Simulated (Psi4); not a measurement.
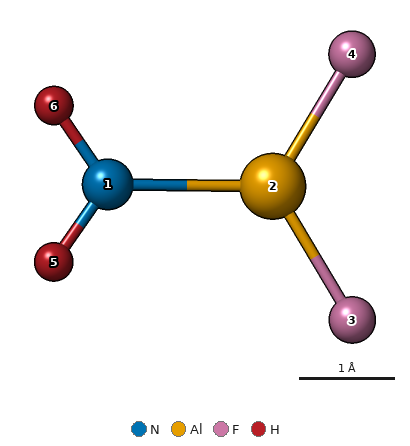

**Figure 1.** The structure (ball-and-stick view, seen on its broad side; atoms are numbered from 1 in the order of the input). Sticks mark near contacts.

**Run report: AlNH2F2, property calculation**

- system: AlNH2F2
- method: PBE0/def2-TZVPP, RKS, dispersion D4 (Psi4 1.11)

The geometry was optimised with PBE0/def2-TZVP.

The input (calc.dat)
```
memory 3.3 GB

molecule {
  0 1
  N     -0.365994     0.852646    -0.156758
  Al     0.300717    -0.740335     0.097327
  F      1.468941    -0.993309     1.220126
  F     -0.226027    -2.019820    -0.783186
  H     -0.085935     1.676096     0.348660
  H     -1.082977     1.068246    -0.828707
  symmetry c1
}

set {
  basis def2-TZVPP
  scf_type df
  dft_radial_points 99
  dft_spherical_points 590
}

e, wfn = energy('pbe0-d4', return_wfn=True)
oeprop(wfn, 'DIPOLE', 'MULLIKEN_CHARGES', 'LOWDIN_CHARGES', 'WIBERG_LOWDIN_INDICES', title='PBE0-D4')
```

Hardware: 2 threads of Intel Xeon @ 2.50GHz (Skylake/Cascade Lake), 189 GiB of memory available, shared host.

Launched with:
```bash
psi4 calc.dat calc.out -n 2
```

The program's output
```
Psi4 1.11 release

   => Loading Basis Set <=

    Name: DEF2-TZVPP
    Role: ORBITAL
    Keyword: BASIS

   => PBE0-D4(BJ,EEQ)ATM: Empirical Dispersion <=

        a1 =       0.400856
        a2 =       5.029288
       alp =      16.000000
        s6 =       1.000000
        s8 =       1.200655
        s9 =       1.000000
        ga =       3.000000
        gc =       2.000000
        wf =       6.000000

         ---------------------------------------------------------
                                   SCF
                              RKS Reference
                        2 Threads,   3147 MiB Core
         ---------------------------------------------------------

  ==> Geometry <==

    Molecular point group: c1
    Full point group: C1

    Geometry (in Angstrom), charge = 0, multiplicity = 1:

       Center              X                  Y                   Z               Mass
    ------------   -----------------  -----------------  -----------------  -----------------
         N           -0.679882997307     1.624458314679    -0.258592514877    14.003074004430
         AL          -0.013171997307     0.031477314679    -0.004507514877    26.981538530000
         F            1.155052002693    -0.221496685321     1.118291485123    18.998403162730
         F           -0.539915997307    -1.248007685321    -0.885020514877    18.998403162730
         H           -0.399823997307     2.447908314679     0.246825485123     1.007825032230
         H           -1.396865997307     1.840058314679    -0.930541514877     1.007825032230

  Running in c1 symmetry.

  Rotational constants: A =      0.21948  B =      0.21034  C =      0.10741 [cm^-1]
  Rotational constants: A =   6579.78153  B =   6305.75533  C =   3219.92758 [MHz]
  Nuclear repulsion =  159.664036231352441

  Charge       = 0
  Multiplicity = 1
  Electrons    = 40
  Nalpha       = 20
  Nbeta        = 20

  ==> Algorithm <==

  SCF Algorithm Type is DF.
  DIIS enabled.
  MOM disabled.
  Fractional occupation disabled.
  Guess Type is SAD.
  Energy threshold   = 1.00e-06
  Density threshold  = 1.00e-06
  Integral threshold = 1.00e-12

  ==> Primary Basis <==

  Basis Set: DEF2-TZVPP
    Blend: DEF2-TZVPP
    Number of shells: 59
    Number of basis functions: 163
    Number of Cartesian functions: 186
    Spherical Harmonics?: true
    Max angular momentum: 3

  ==> DFT Potential <==

   => LibXC <=

    Version 7.1.2

   => Composite Functional: PBE0-D4BJEEQATM <=

    PBE0-d4bjeeqatm Hyb-GGA Exchange-Correlation Functional

    Deriv               =              1
    GGA                 =           TRUE
    Meta                =          FALSE

    Exchange Hybrid     =           TRUE
    MP2 Hybrid          =          FALSE

   => Exchange Functionals <=

    0.7500   Perdew, Burke & Ernzerhof

   => Exact (HF) Exchange <=

    0.2500               HF

   => Correlation Functionals <=

    1.0000   Perdew, Burke & Ernzerhof

   => LibXC Density Thresholds  <==

    XC_HYB_GGA_XC_PBEH:  1.00E-15

   => Molecular Quadrature <=

    Radial Scheme          =       TREUTLER
    Pruning Scheme         =           NONE
    Nuclear Scheme         =       TREUTLER

    Blocking Scheme        =         OCTREE
    BS radius alpha        =              1
    Pruning alpha          =              1
    Radial Points          =             99
    Spherical Points       =            590
    Total Points           =         336208
    Total Blocks           =           2442
    Max Points             =            256
    Max Functions          =            158
    Weights Tolerance      =       1.00E-15

   => Loading Basis Set <=

    Name: (DEF2-TZVPP AUX)
    Role: JKFIT
    Keyword: DF_BASIS_SCF

  ==> Integral Setup <==

  DFHelper Memory: AOs need 0.081 GiB; user supplied 1.243 GiB.
  SCF_SUBTYPE=INCORE selected. In-core MEM_DF algorithm will be used.
  Using in-core AOs.

  ==> MemDFJK: Density-Fitted J/K Matrices <==

    J tasked:                   Yes
    K tasked:                   Yes
    wK tasked:                   No
    Memory [MiB]:              1272
    Algorithm:                 Core
    Schwarz Cutoff:           1E-12
    Mask sparsity (%):       5.1639
    Fitting Condition:        1E-10

   => Auxiliary Basis Set <=

  Basis Set: (DEF2-TZVPP AUX)
    Blend: DEF2-UNIVERSAL-JKFIT
    Number of shells: 125
    Number of basis functions: 395
    Number of Cartesian functions: 474
    Spherical Harmonics?: true
    Max angular momentum: 4

  Cached 100.0% of DFT collocation blocks in 1.062 [GiB].

  Minimum eigenvalue in the overlap matrix is 1.0361518429E-03.
  Reciprocal condition number of the overlap matrix is 1.5927129872E-04.
    Using symmetric orthogonalization.

  ==> Pre-Iterations <==

  SCF Guess: Superposition of Atomic Densities via on-the-fly atomic UHF (no occupation information).

   -------------------------
    Irrep   Nso     Nmo
   -------------------------
     A        163     163
   -------------------------
    Total     163     163
   -------------------------

  ==> Iterations <==

                           Total Energy        Delta E     RMS |[F,P]|

   @DF-RKS iter SAD:  -497.07684769873663   -4.97077e+02   0.00000e+00
   @DF-RKS iter   1:  -497.62145546590460   -5.44608e-01   6.53127e-03 DIIS/ADIIS
   @DF-RKS iter   2:  -497.09677300981502    5.24682e-01   9.16008e-03 DIIS/ADIIS
   @DF-RKS iter   3:  -498.02405673875990   -9.27284e-01   5.57695e-04 DIIS/ADIIS
   @DF-RKS iter   4:  -498.02686281161363   -2.80607e-03   2.64107e-04 DIIS/ADIIS
   @DF-RKS iter   5:  -498.02731554030009   -4.52729e-04   1.10652e-04 DIIS/ADIIS
   @DF-RKS iter   6:  -498.02742003403279   -1.04494e-04   1.61106e-05 DIIS
   @DF-RKS iter   7:  -498.02742264022356   -2.60619e-06   1.28438e-06 DIIS
   @DF-RKS iter   8:  -498.02742265442322   -1.41997e-08   2.28124e-07 DIIS
  Energy and wave function converged.

  ==> Post-Iterations <==

   Electrons on quadrature grid:
      Ntotal   =   40.0000011664 ; deviation = 1.166e-06

    Orbital Energies [Eh]
    ---------------------

    Doubly Occupied:

       1A    -56.167586     2A    -24.736095     3A    -24.736041
       4A    -14.370620     5A     -4.199286     6A     -2.733591
       7A     -2.728754     8A     -2.726689     9A     -1.184296
      10A     -1.176199    11A     -0.868190    12A     -0.511188
      13A     -0.503513    14A     -0.459186    15A     -0.450435
      16A     -0.436982    17A     -0.423811    18A     -0.419005
      19A     -0.414933    20A     -0.295618

    Virtual:

      21A     -0.024561    22A      0.023472    23A      0.053155
      24A      0.074878    25A      0.102313    26A      0.123911
      27A      0.189057    28A      0.214960    29A      0.223103
      30A      0.238926    31A      0.248929    32A      0.250549
      33A      0.300551    34A      0.372589    35A      0.406079
      36A      0.406931    37A      0.426648    38A      0.469585
      39A      0.479693    40A      0.536675    41A      0.601320
      42A      0.614643    43A      0.614936    44A      0.621008
      45A      0.659787    46A      0.675425    47A      0.710744
      48A      0.749987    49A      0.764854    50A      0.771233
      51A      0.778492    52A      0.813628    53A      0.841782
      54A      0.873524    55A      0.877704    56A      0.912029
      57A      0.950463    58A      0.954319    59A      0.982374
      60A      1.038901    61A      1.063623    62A      1.093787
      63A      1.122539    64A      1.163456    65A      1.171177
      66A      1.318543    67A      1.340687    68A      1.476649
      69A      1.528114    70A      1.553033    71A      1.641817
      72A      1.744653    73A      1.881389    74A      2.025680
      75A      2.047195    76A      2.081711    77A      2.103813
      78A      2.133013    79A      2.160583    80A      2.246779
      81A      2.282580    82A      2.372628    83A      2.391422
      84A      2.401642    85A      2.436413    86A      2.558937
      87A      2.598750    88A      2.671811    89A      2.739601
      90A      2.968720    91A      2.993641    92A      3.031706
      93A      3.143451    94A      3.166848    95A      3.221916
      96A      3.223363    97A      3.296004    98A      3.318215
      99A      3.324433   100A      3.339358   101A      3.356905
     102A      3.414182   103A      3.513437   104A      3.524759
     105A      3.532130   106A      3.684677   107A      3.687028
     108A      3.799682   109A      3.840432   110A      3.865244
     111A      3.888681   112A      3.912886   113A      3.933803
     114A      3.976433   115A      4.132175   116A      4.203610
     117A      4.290022   118A      4.339372   119A      4.483382
     120A      4.504746   121A      4.547088   122A      4.709856
     123A      4.796295   124A      4.949602   125A      5.425143
     126A      5.505228   127A      5.582832   128A      5.705116
     129A      5.717329   130A      6.105283   131A      6.468593
     132A      6.525167   133A      6.890441   134A      6.892525
     135A      6.893234   136A      6.898694   137A      6.903947
     138A      6.907845   139A      6.908075   140A      6.908827
     141A      6.915453   142A      6.917790   143A      6.928615
     144A      6.932490   145A      6.932980   146A      6.980840
     147A      8.210022   148A      8.325496   149A      8.368342
     150A      8.395869   151A      8.527848   152A      8.564814
     153A      8.607401   154A      8.614998   155A      8.698539
     156A      8.831581   157A      8.866258   158A      9.207514
     159A      9.838055   160A      9.878594   161A     32.591863
     162A     56.951596   163A     57.006811

    Final Occupation by Irrep:
              A
    DOCC [    20 ]
    NA   [    20 ]
    NB   [    20 ]

  @DF-RKS Final Energy:  -498.02742265442322

   => Energetics <=

    Nuclear Repulsion Energy =            159.6640362313524406
    One-Electron Energy =               -1010.9492514905327880
    Two-Electron Energy =                 388.9059825244585227
    DFT Exchange-Correlation Energy =     -35.6455572007768922
    Empirical Dispersion Energy =          -0.0026327189243951
    VV10 Nonlocal Energy =                  0.0000000000000000
    Total Energy =                       -498.0274226544232192

Computation Completed

Properties will be evaluated at   0.000000,   0.000000,   0.000000 [a0]

Properties computed using the SCF density matrix

 Multipole Moments:

 ------------------------------------------------------------------------------------
     Multipole            Electronic (a.u.)      Nuclear  (a.u.)        Total (a.u.)
 ------------------------------------------------------------------------------------

 L = 1.  Multiply by 2.5417464519 to convert [e a0] to [Debye]
 Dipole X            :          1.8633859           -2.2504425           -0.3870566
 Dipole Y            :         -4.4494704            5.3721901            0.9227197
 Dipole Z            :          0.7106987           -0.8560886           -0.1453899
 Magnitude           :                                                    1.0111195

 ------------------------------------------------------------------------------------

	total time  =         72 seconds =       1.20 minutes

Properties will be evaluated at   0.000000,   0.000000,   0.000000 [a0]

Properties computed using the PBE0-D4 density matrix

 Multipole Moments:

 ------------------------------------------------------------------------------------
     Multipole            Electronic (a.u.)      Nuclear  (a.u.)        Total (a.u.)
 ------------------------------------------------------------------------------------

 L = 1.  Multiply by 2.5417464519 to convert [e a0] to [Debye]
 Dipole X            :          1.8633859           -2.2504425           -0.3870566
 Dipole Y            :         -4.4494704            5.3721901            0.9227197
 Dipole Z            :          0.7106987           -0.8560886           -0.1453899
 Magnitude           :                                                    1.0111195

 ------------------------------------------------------------------------------------
  Mulliken Charges: (a.u.)
   Center  Symbol    Alpha    Beta     Spin     Total
       1     N     3.73259  3.73259  0.00000 -0.46517
       2    AL     6.08288  6.08288  0.00000  0.83423
       3     F     4.67696  4.67696  0.00000 -0.35391
       4     F     4.67699  4.67699  0.00000 -0.35399
       5     H     0.41530  0.41530  0.00000  0.16940
       6     H     0.41528  0.41528  0.00000  0.16945

   Total alpha = 20.00000, Total beta = 20.00000, Total charge =  0.00000

  Lowdin Charges: (a.u.)
   Center  Symbol    Alpha    Beta     Spin     Total
       1     N     3.42651  3.42651  0.00000  0.14698
       2    AL     6.53062  6.53062  0.00000 -0.06124
       3     F     4.49992  4.49992  0.00000  0.00015
       4     F     4.49997  4.49997  0.00000  0.00006
       5     H     0.52151  0.52151  0.00000 -0.04303
       6     H     0.52146  0.52146  0.00000 -0.04293

  Total alpha = 20.00000, Total beta = 20.00000, Total charge =  0.00000

  Wiberg Bond Indices using Orthogonal Lowdin Orbitals:

  Irrep: 1 Size: 6 x 6

                 1                   2                   3                   4                   5

    1     0.00000000000000     1.43702067207971     0.03679610281591     0.03684787574834     1.13903243361877
    2     1.43702067207971     0.00000000000000     1.73026216575574     1.73001826788489     0.18202942211820
    3     0.03679610281591     1.73026216575574     0.00000000000000     0.02597739436719     0.00339056314052
    4     0.03684787574834     1.73001826788489     0.02597739436719     0.00000000000000     0.00393681583231
    5     1.13903243361877     0.18202942211820     0.00339056314052     0.00393681583231     0.00000000000000
    6     1.13879898153348     0.18230884123810     0.00392889476700     0.00340820543475     0.13056772495214

                 6

    1     1.13879898153348
    2     0.18230884123810
    3     0.00392889476700
    4     0.00340820543475
    5     0.13056772495214
    6     0.00000000000000

  Atomic Valences:

 #  #
 Irrep: 1
      1:    3.788496065796209
      2:    5.261639369076644
      3:    1.800355120846364
      4:    1.800188559267472
      5:    1.458956959661939
      6:    1.459012647925461

    Psi4 run time: 0:01:13.62
```

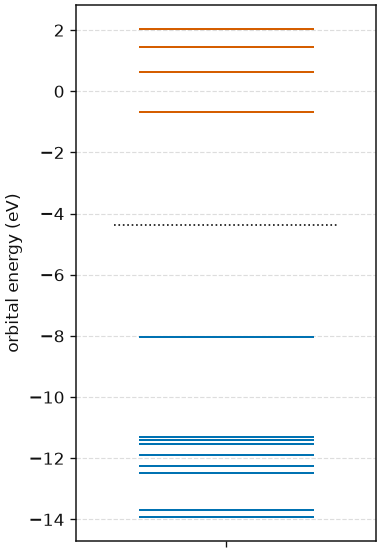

**Figure 2.** Orbital energies near the frontier; the dotted line parts filled from empty levels, and levels within 0.02 eV of each other stand side by side. Highest filled −8.04 eV, lowest empty −0.67 eV, 7.37 eV apart.

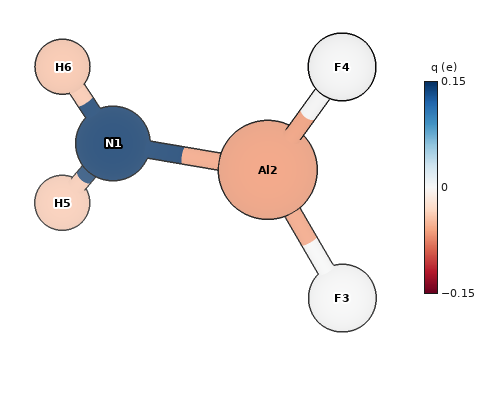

**Figure 3.** Löwdin charges, as the colour of each atom (ball-and-stick view, seen at a tilt; atoms are numbered from 1 in the order of the input). By element: N +0.15, Al −0.06, F 0.00 and H −0.04 e.

Key numbers

| quantity | value |
| --- | --- |
| outcome | converged |
| total energy | −498.027423 hartree |
| dispersion energy | −0.002633 hartree |
| basis functions | 163 |
| HOMO | −8.04 eV |
| LUMO | −0.67 eV |
| dipole moment | 2.57 D |
| wall time | 78 s (CPU time 1.7 min) |
| peak memory | 1.4 GiB |
